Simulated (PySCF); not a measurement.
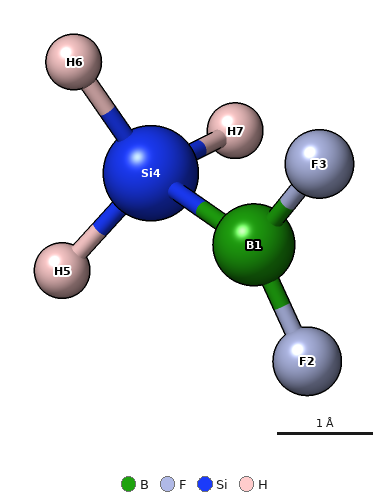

**Figure 1.** The starting structure (ball-and-stick view, seen at a tilt; atoms are numbered from 1 in the order of the input). Bond lengths as drawn: B–F 1.35 Å, B–Si 2.04 Å and H–Si 1.49 Å.

## BSiH3F2: geometry relaxation

The run: geometry relaxation of BSiH3F2. Method and program: RKS PBE0-D4/def2-TZVP, density fitting (PySCF 2.14.0).

**The input**
```python
import json, numpy as np
from pyscf import gto, scf, dft, mp, cc
EV, BOHR = 27.211386245988, 0.529177210903
mol = gto.M(atom="""
B -0.491644 0.500523 -0.395753
F -0.307347 0.821957 -1.698134
F -1.318342 1.339861 0.271757
Si -0.399023 -1.456997 0.168285
H 0.777301 -2.135477 -0.445135
H -0.275833 -1.579657 1.648458
H -1.622450 -2.197344 -0.250077
""", basis="def2-tzvp", charge=0, spin=0, max_memory=8670, verbose=0)
def mean_field(mol, dm=None):
    mf = dft.RKS(mol, xc="pbe0").density_fit()
    mf.conv_tol = 1e-9; mf.grids.level = 4
    mf.kernel(dm0=dm)
    if not mf.converged: mf = mf.newton().run(mf.mo_coeff, mf.mo_occ)
    assert mf.converged
    return mf
def d4(mol):
    from pyscf.dispersion.dftd4 import DFTD4Dispersion
    real = gto.M(atom=[(mol.atom_pure_symbol(i), mol.atom_coord(i)) for i in range(7)], unit='B', charge=mol.charge, spin=None, basis='def2-svp', verbose=0)
    r = DFTD4Dispersion(real, xc="pbe0", atm=True).get_dispersion(grad=True); return r["energy"], r["gradient"]
def energy_and_gradient(mol, dm=None):
    mf = mean_field(mol, dm); e, g = d4(mol)
    return mf, (mf.e_tot + e) * EV, (mf.nuc_grad_method().kernel()[:7] + g) * EV / BOHR
out = {}
# rational-function steps on a BFGS-updated Hessian; the first Hessian (eV/A^2) comes from GFN2-xTB
H = np.load("h0.npy"); x = mol.atom_coords(unit="A").ravel(); dm = old = None; trust = 0.2; steps = []
for it in range(90):
    mol.set_geom_(x.reshape(-1, 3), unit="A"); mf, e, g = energy_and_gradient(mol, dm); g = g.ravel(); dm = mf.make_rdm1()
    print(f"relax step {it + 1}: E = {e:.6f} eV, largest force component {abs(g).max():.4f} eV/A", flush=True); steps.append([e, x.reshape(-1, 3).tolist(), (-g).reshape(-1, 3).tolist()])
    if abs(g).max() < 0.008: out['converged'] = True; break
    if old is not None:
        s, z = x - old[0], g - old[1]
        if s @ z > 1e-8: H = H + np.outer(z, z) / (s @ z) - np.outer(H @ s, H @ s) / (s @ H @ s)
        trust = max(0.03, trust / 2) if e > old[2] + 1e-4 else min(0.35, trust * 1.3)
    w, V = np.linalg.eigh(H); w = np.maximum(abs(w), 0.08); f = V.T @ g; M = np.diag(np.append(w, 0.0)); M[-1, :-1] = M[:-1, -1] = f
    dx = V @ (-f / (w - np.linalg.eigvalsh(M)[0])); big = np.linalg.norm(dx.reshape(-1, 3), axis=1).max(); dx *= min(1, trust / big)
    old = (x, g, e); x = x + dx
out.update(energy=e, forces=steps[-1][2], positions=steps[-1][1], steps=steps)
out['s2'] = mf.spin_square()[0]; out['nelec'] = mol.nelec
print(f"Total energy {out['energy']:.6f} eV, <S^2> {out['s2']:.4f}")
json.dump(out, open("out.json", "w"), default=float)
```

Machine: 4 threads of Intel Xeon @ 2.50GHz, 180 GiB of memory available, shared host.

Command:
```bash
OMP_NUM_THREADS=4 python run.py
```

**What the program printed**
```
relax step 1: E = -14032.502714 eV, largest force component 2.3673 eV/A
relax step 2: E = -14032.757877 eV, largest force component 0.9440 eV/A
relax step 3: E = -14032.759503 eV, largest force component 1.2130 eV/A
relax step 4: E = -14032.781751 eV, largest force component 0.1370 eV/A
relax step 5: E = -14032.782830 eV, largest force component 0.0760 eV/A
relax step 6: E = -14032.783229 eV, largest force component 0.0287 eV/A
relax step 7: E = -14032.782842 eV, largest force component 0.1857 eV/A
relax step 8: E = -14032.783264 eV, largest force component 0.0087 eV/A
relax step 9: E = -14032.783267 eV, largest force component 0.0058 eV/A
```

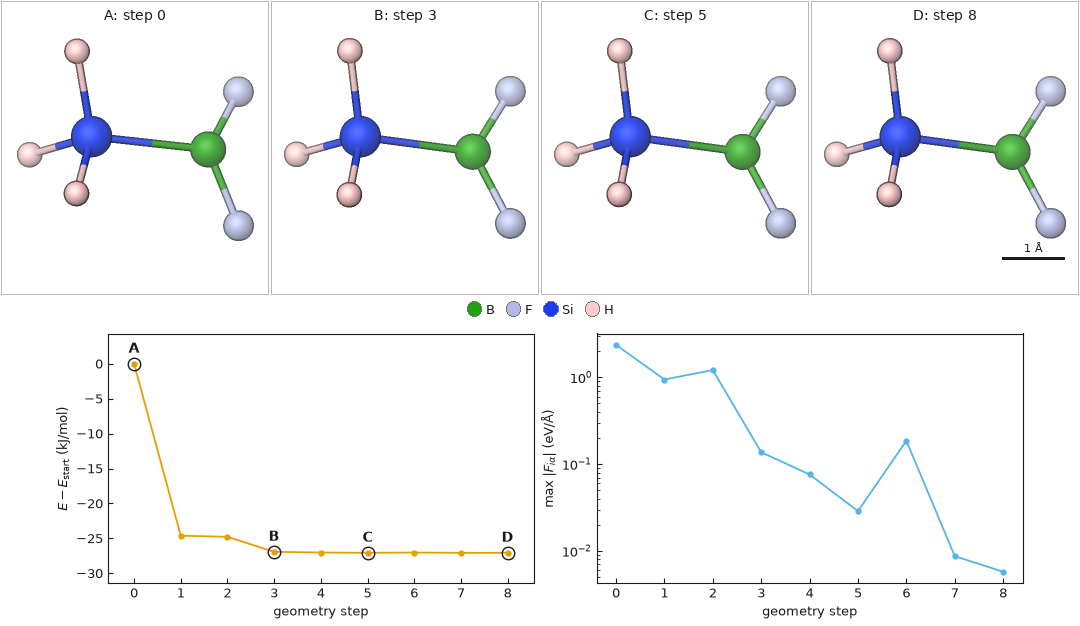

**Figure 2.** Frames of the relaxation (ball-and-stick view, seen at a tilt) above the curves, on which the letters mark them (the first geometry is step 0 here and step 1 in the log).

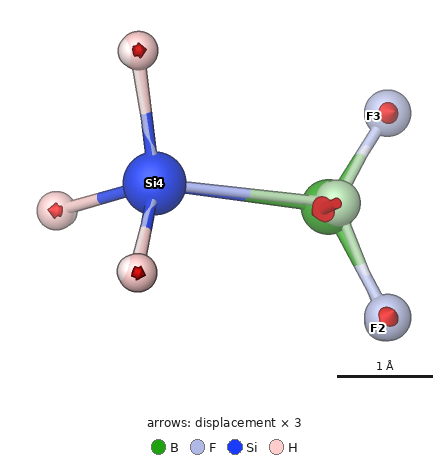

**Figure 3.** Start (faint) and end (solid) with the displacements as red arrows, magnified 3 times (ball-and-stick view, seen at a tilt). The two geometries are laid on each other by the best rigid fit. The atom that moves furthest after the best rigid fit is B1 (0.17 Å). Largest moves by element: B 0.17 Å, F 0.09 Å, H 0.05 Å, Si 0.02 Å. Among the contacts that change: B1–F2 1.354 → 1.319 Å, Si4–H5 1.490 → 1.485 Å, B1–Si4 2.039 → 2.035 Å. Among the angles that change: B1–Si4–H7 111.2° → 108.2°, F2–B1–Si4 119.2° → 121.9°, H5–Si4–H6 107.8° → 109.9°. The energy falls by 27.1 kJ/mol in 8 geometry steps. The largest force component goes from 2.4 to 0.0058 eV/Å. (Atoms are counted from 1 in the order of the input.)

```
Total energy -14032.783267 eV, <S^2> 0.0000
```

**Trajectory as extended XYZ (Å, eV, eV/Å), 9 frames, from step=1 to step=9**
```
7
Properties=species:S:1:pos:R:3:forces:R:3 step=1 energy=-14032.50271
B    -0.4916    0.5005   -0.3958   -2.3673   0.4228  -1.3270
F    -0.3073    0.8220   -1.6981    0.3987  -0.0599   1.4848
F    -1.3183    1.3399    0.2718    1.3717  -0.5570  -0.4129
Si   -0.3990   -1.4570    0.1683    0.7526  -0.1634   0.4329
H     0.7773   -2.1355   -0.4451   -0.0699   0.0510  -0.0146
H    -0.2758   -1.5797    1.6485   -0.0439   0.0344  -0.0694
H    -1.6224   -2.1973   -0.2501   -0.0429   0.2729  -0.0946
7
Properties=species:S:1:pos:R:3:forces:R:3 step=2 energy=-14032.75788
B    -0.6652    0.4306   -0.4663    0.2741   0.9440  -0.1081
F    -0.2463    0.8569   -1.6589   -0.2404  -0.3597   0.4822
F    -1.2442    1.3686    0.2851    0.1518  -0.5602  -0.2834
Si   -0.3878   -1.4760    0.1792   -0.2343  -0.0893  -0.0967
H     0.7913   -2.1238   -0.4453    0.0177   0.0600  -0.0641
H    -0.2651   -1.5662    1.6545   -0.0257   0.0837   0.0231
H    -1.6212   -2.1962   -0.2498    0.0564  -0.0779   0.0490
7
Properties=species:S:1:pos:R:3:forces:R:3 step=3 energy=-14032.75950
B    -0.7126    0.4402   -0.4903    0.2429  -1.2130   0.4397
F    -0.3698    0.7971   -1.6928    0.2322   0.3495  -0.8209
F    -1.3603    1.3031    0.2355   -0.4232   0.6870   0.4539
Si   -0.3391   -1.4579    0.2005   -0.1053   0.1900  -0.1054
H     0.8695   -2.0362   -0.4458   -0.0280   0.0168   0.0468
H    -0.2017   -1.4722    1.6816    0.0216  -0.0093  -0.0499
H    -1.5268   -2.2764   -0.1804    0.0591  -0.0209   0.0354
7
Properties=species:S:1:pos:R:3:forces:R:3 step=4 energy=-14032.78175
B    -0.6687    0.4372   -0.4663   -0.1370  -0.0127  -0.0670
F    -0.2943    0.8248   -1.6707    0.0311   0.0368   0.0281
F    -1.2926    1.3348    0.2728    0.0470   0.0287  -0.0049
Si   -0.3864   -1.4661    0.1791    0.0671  -0.0764   0.0538
H     0.8186   -2.0562   -0.4611   -0.0124   0.0069   0.0280
H    -0.2486   -1.4946    1.6590    0.0150  -0.0076  -0.0261
H    -1.5726   -2.2800   -0.2022   -0.0111   0.0248  -0.0121
7
Properties=species:S:1:pos:R:3:forces:R:3 step=5 energy=-14032.78283
B    -0.6960    0.4340   -0.4787    0.0379   0.0276  -0.0053
F    -0.3125    0.8273   -1.6803   -0.0347  -0.0278   0.0760
F    -1.3132    1.3368    0.2619    0.0233  -0.0506  -0.0440
Si   -0.3767   -1.4672    0.1849   -0.0181   0.0298  -0.0174
H     0.8368   -2.0471   -0.4457   -0.0118   0.0104  -0.0119
H    -0.2270   -1.4886    1.6626   -0.0143   0.0112  -0.0059
H    -1.5591   -2.2895   -0.1936    0.0174   0.0000   0.0089
7
Properties=species:S:1:pos:R:3:forces:R:3 step=6 energy=-14032.78323
B    -0.6874    0.4340   -0.4746   -0.0215   0.0287   0.0286
F    -0.3082    0.8269   -1.6751    0.0121  -0.0006  -0.0232
F    -1.3011    1.3377    0.2667    0.0101  -0.0204  -0.0055
Si   -0.3808   -1.4661    0.1832   -0.0046  -0.0049   0.0008
H     0.8266   -2.0497   -0.4540    0.0050  -0.0006  -0.0023
H    -0.2338   -1.4886    1.6607    0.0011   0.0027   0.0022
H    -1.5661   -2.2828   -0.1941   -0.0025  -0.0043  -0.0003
7
Properties=species:S:1:pos:R:3:forces:R:3 step=7 energy=-14032.78284
B    -0.6897    0.4363   -0.4701    0.0823  -0.0517  -0.1857
F    -0.2931    0.8328   -1.6678   -0.0288  -0.0276   0.0998
F    -1.3171    1.3323    0.2615   -0.0586   0.0904   0.0747
Si   -0.3820   -1.4649    0.1829    0.0079  -0.0147  -0.0033
H     0.8361   -2.0400   -0.4439   -0.0072   0.0060   0.0086
H    -0.2512   -1.4879    1.6618    0.0043  -0.0053   0.0058
H    -1.5578   -2.2892   -0.2083   -0.0002   0.0037   0.0004
7
Properties=species:S:1:pos:R:3:forces:R:3 step=8 energy=-14032.78326
B    -0.6910    0.4359   -0.4745   -0.0033  -0.0087   0.0024
F    -0.3082    0.8286   -1.6746   -0.0004   0.0041   0.0026
F    -1.3077    1.3371    0.2661    0.0025   0.0011  -0.0043
Si   -0.3812   -1.4646    0.1836    0.0005  -0.0010   0.0001
H     0.8303   -2.0434   -0.4517   -0.0037   0.0015   0.0026
H    -0.2354   -1.4843    1.6617    0.0000  -0.0004  -0.0042
H    -1.5625   -2.2877   -0.1940    0.0042   0.0040   0.0011
7
Properties=species:S:1:pos:R:3:forces:R:3 step=9 energy=-14032.78327
B    -0.6909    0.4367   -0.4734    0.0019   0.0058  -0.0041
F    -0.3071    0.8308   -1.6727    0.0007  -0.0027   0.0011
F    -1.3076    1.3383    0.2668   -0.0019  -0.0006   0.0030
Si   -0.3820   -1.4637    0.1838   -0.0001   0.0003  -0.0007
H     0.8291   -2.0431   -0.4508    0.0017  -0.0002  -0.0015
H    -0.2370   -1.4849    1.6615   -0.0001   0.0007   0.0029
H    -1.5636   -2.2848   -0.1953   -0.0024  -0.0025  -0.0005
```

**Key numbers**

- outcome: converged
- total energy: −14032.7833 eV
- largest force (length of the vector) at the end: 0.007 eV/Å
- wall time: 1.9 min (CPU time 6.3 min)
- peak memory: 1.4 GiB
